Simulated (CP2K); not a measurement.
# PM3 run of CH4Cl2NSi (SMILES C[N][SiH](Cl)Cl)

What is the vertical doublet–quartet gap of CH4Cl2NSi at PM3? Input form: an ASE script.

The results are computed with CP2K 2026.2.

3 further runs of the same task are left out: 1 that didn't finish, 2 set aside as unsound or not needed.

## (1) The system as given

CH4Cl2NSi has 9 atoms, charge 0, and is taken as a doublet. SMILES: `C[N][SiH](Cl)Cl`. The shape is that of a GFN2-xTB optimisation. This is one conformer, not always the lowest.

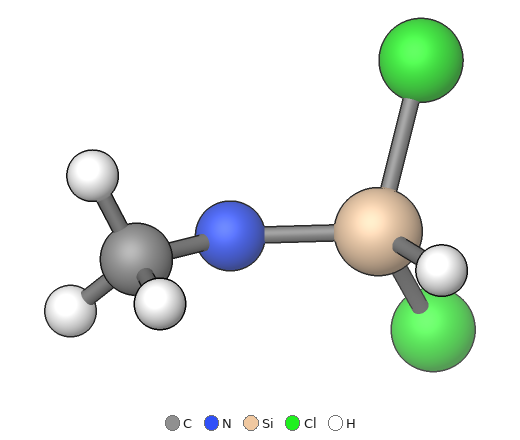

Viewed from a chosen angle; carbon grey, nitrogen blue, silicon light orange, chlorine green, hydrogen white.

## (2) Energy and gradient at PM3

Input file job.py:

```python
import numpy as np
from ase import Atoms
from ase.calculators.cp2k import CP2K

atoms = Atoms(['C', 'N', 'Si', 'Cl', 'Cl', 'H', 'H', 'H', 'H'],
              positions=[(0.205720, 1.225370, 0.865180),
                         (-0.413580, 0.354410, -0.016550),
                         (-0.127590, -1.145730, -0.717820),
                         (-1.816770, -2.210570, -0.401280),
                         (0.071030, -0.772980, -2.702560),
                         (1.024270, 0.786360, 1.445350),
                         (0.600580, 2.080440, 0.298320),
                         (-0.550420, 1.644760, 1.540070),
                         (1.006760, -1.962060, -0.310710)])
atoms.set_cell([14.8, 16.3, 16.2])
atoms.center()
inp = """
&FORCE_EVAL
    METHOD Quickstep
    &DFT
        CHARGE 0
        MULTIPLICITY 2
        UKS T
        &QS
            METHOD PM3
            EPS_DEFAULT 1.0E-10
            &SE
                &COULOMB
                    CUTOFF [angstrom] 50
                    RC_RANGE [angstrom] 0
                &END COULOMB
                &EXCHANGE
                    CUTOFF [angstrom] 50
                    RC_RANGE [angstrom] 0
                &END EXCHANGE
            &END SE
        &END QS
        &POISSON
            PERIODIC NONE
            POISSON_SOLVER ANALYTIC
        &END POISSON
        &SCF
            SCF_GUESS ATOMIC
            EPS_SCF 1.0E-06
            MAX_SCF 40
            &OT ON
                MINIMIZER CG
                PRECONDITIONER FULL_ALL
            &END OT
            &OUTER_SCF
                EPS_SCF 1.0E-06
                MAX_SCF 5
            &END OUTER_SCF
        &END SCF
        &PRINT
            &MOMENTS
                PERIODIC F
                REFERENCE COM
                MAX_MOMENT 1
            &END MOMENTS
            &MO_CUBES
                NLUMO 3
                NHOMO -1
                WRITE_CUBE F
            &END MO_CUBES
            &HIRSHFELD OFF
            &END HIRSHFELD
        &END PRINT
    &END DFT
    &SUBSYS
    &END SUBSYS
&END FORCE_EVAL
"""
cp2k = CP2K(command="cp2k.psmp -s", label="gas", inp=inp, basis_set=None, basis_set_file=None, potential_file=None, pseudo_potential=None, xc=None, cutoff=None, max_scf=None, charge=None, uks=False,
            force_eval_method=None, print_level="LOW", poisson_solver=None, stress_tensor=False)
atoms.calc = cp2k
e = atoms.get_potential_energy()
f = atoms.get_forces()
print(f"energy = {e:.6f} eV")
print("forces (eV/angstrom):")
for s, v in zip(atoms.get_chemical_symbols(), f):
    print(f"{s:2s} {v[0]:10.5f} {v[1]:10.5f} {v[2]:10.5f}")
```

Started as:

```sh
$ OMP_NUM_THREADS=1 python job.py
```

Standard output:

```text
energy = -1050.601284 eV
forces (eV/angstrom):
C     0.53661    0.50247    0.56136
N    -1.06592    1.47126    0.14837
Si    0.53721   -1.37639   -0.50951
Cl   -0.51354   -0.32642    0.06030
Cl    0.02273    0.08548   -0.58053
H     0.11552   -0.03283    0.14203
H     0.08800    0.01762   -0.20404
H    -0.12859   -0.09045    0.17119
H     0.40798   -0.25075    0.21083
```

gas.out:

```text
CP2K| version string:                                       CP2K version 2026.2
 CP2K| Input file name                                                   gas.inp

[... 11 lines left out ...]
 GLOBAL| CPU model name           Intel(R) Xeon(R) Platinum 8259CL CPU @ 2.50GHz
[... 13 lines left out ...]
 *** WARNING in qs_kind_types.F:2264 :: Information provided in the input ***
[... 95 lines left out ...]
  Heat of formation [kcal/mol]:                               -57.79459494428939
[... 27 lines left out ...]
  Total energy [eV]:                                        -1050.60128430879786
[... 7 lines left out ...]
 SE_DIPOLE| Dipole type                                             non-periodic
[... 4 lines left out ...]
 *** WARNING in qs_scf_post_se.F:140 :: Printing of MO cube files not ***
[... 28 lines left out ...]
 -------------------------------------------------------------------------------
```

It took 3.9 s on 1 thread of Intel Xeon Platinum 8259CL at 2.50GHz (Skylake/Cascade Lake), shared host; peak memory 0.19 GiB.

## (3) The quartet, same level

Input file calc.py:

```python
import numpy as np
from ase import Atoms
from ase.calculators.cp2k import CP2K

atoms = Atoms(['C', 'N', 'Si', 'Cl', 'Cl', 'H', 'H', 'H', 'H'],
              positions=[(0.205720, 1.225370, 0.865180),
                         (-0.413580, 0.354410, -0.016550),
                         (-0.127590, -1.145730, -0.717820),
                         (-1.816770, -2.210570, -0.401280),
                         (0.071030, -0.772980, -2.702560),
                         (1.024270, 0.786360, 1.445350),
                         (0.600580, 2.080440, 0.298320),
                         (-0.550420, 1.644760, 1.540070),
                         (1.006760, -1.962060, -0.310710)])
atoms.set_cell([14.8, 16.3, 16.2])
atoms.center()
cp2k_input = """
&FORCE_EVAL
 METHOD QS
 &DFT
  CHARGE 0
  MULTIPLICITY 4
  SPIN_POLARIZED T
  &QS
   METHOD PM3
   EPS_DEFAULT 1.0E-10
   &SE
    &COULOMB
     CUTOFF [angstrom] 50
     RC_RANGE [angstrom] 0
    &END COULOMB
    &EXCHANGE
     CUTOFF [angstrom] 50
     RC_RANGE [angstrom] 0
    &END EXCHANGE
   &END SE
  &END QS
  &POISSON
   PERIODIC NONE
   POISSON_SOLVER ANALYTIC
  &END POISSON
  &SCF
   SCF_GUESS ATOMIC
   EPS_SCF 1.0E-06
   MAX_SCF 150
   ADDED_MOS 4
   &DIAGONALIZATION
    ALGORITHM STANDARD
   &END DIAGONALIZATION
   &MIXING
    METHOD DIRECT_P_MIXING
    ALPHA 0.4
   &END MIXING
  &END SCF
  &PRINT
   &MOMENTS
    PERIODIC F
    REFERENCE COM
    MAX_MOMENT 1
   &END MOMENTS
   &MO ON
    ENERGIES T
    OCCUPATION_NUMBERS T
    NDIGITS 6
    &EACH
     QS_SCF 0
    &END EACH
    ADD_LAST NUMERIC
   &END MO
   &HIRSHFELD OFF
   &END HIRSHFELD
  &END PRINT
 &END DFT
 &SUBSYS
 &END SUBSYS
&END FORCE_EVAL
"""
calc = CP2K(command="cp2k.psmp -s", label="mol", inp=cp2k_input, basis_set=None, basis_set_file=None, potential_file=None, pseudo_potential=None, xc=None, cutoff=None, max_scf=None, charge=None, uks=False,
            force_eval_method=None, print_level="LOW", poisson_solver=None, stress_tensor=False)
atoms.calc = calc
print("E / eV:", round(atoms.get_potential_energy(), 6))
forces = atoms.get_forces()
print(np.array2string(forces, precision=5, suppress_small=True))
print("largest force / (eV/A): %.4f" % np.linalg.norm(forces, axis=1).max())
```

Started as:

```sh
$ OMP_NUM_THREADS=1 python calc.py
```

Standard output:

```text
E / eV: -1048.404748
[[-0.97532  1.11275 -0.29515]
 [ 1.18137  2.15019  2.09661]
 [-0.28808 -2.06106 -1.42557]
 [-0.62395 -0.61798 -0.01643]
 [ 0.06348 -0.05805 -0.80415]
 [ 0.01255 -0.31948 -0.01012]
 [ 0.19931  0.08421 -0.12617]
 [-0.07803 -0.01923  0.32364]
 [ 0.50868 -0.27136  0.25735]]
largest force / (eV/A): 3.2272
```

mol.out:

```text
CP2K| version string:                                       CP2K version 2026.2
 CP2K| Input file name                                                   mol.inp

[... 16 lines left out ...]
 *** WARNING in qs_kind_types.F:2264 :: Information provided in the input ***
[... 8 lines left out ...]
 *** WARNING in qs_kind_types.F:2264 :: Information provided in the input ***
[... 93 lines left out ...]
  *** SCF run converged in    24 steps ***
[... 35 lines left out ...]
 SE_DIPOLE| Dipole type                                             non-periodic
[... 2 lines left out ...]
 SE_DIPOLE| Derivative [a.u.]       0.00000000       0.00000000       0.00000000
[... 27 lines left out ...]
 -------------------------------------------------------------------------------
```

It took 2.1 s on 1 thread of Intel Xeon Platinum 8259CL at 2.50GHz (Skylake/Cascade Lake), shared host; peak memory 0.18 GiB.

## (4) What came out

Level: PM3.

| quantity | value |
| --- | --- |
| doublet: total energy | -38.60889 Eh |
| doublet: dipole moment | 3.73 D |
| doublet: heat of formation | -62.8 kcal/mol |
| quartet: total energy | -38.52817 Eh |
| quartet: dipole moment | 5.70 D |
| quartet: HOMO energy (highest over α and β) | -6.72 eV |
| quartet: LUMO energy (lowest over α and β) | -2.10 eV |
| quartet: heat of formation | -12.2 kcal/mol |
| vertical energy of the quartet above the doublet | 2.197 eV |

What this shows: At this shape the quartet lies 2.20 eV (51 kcal/mol) above the doublet.
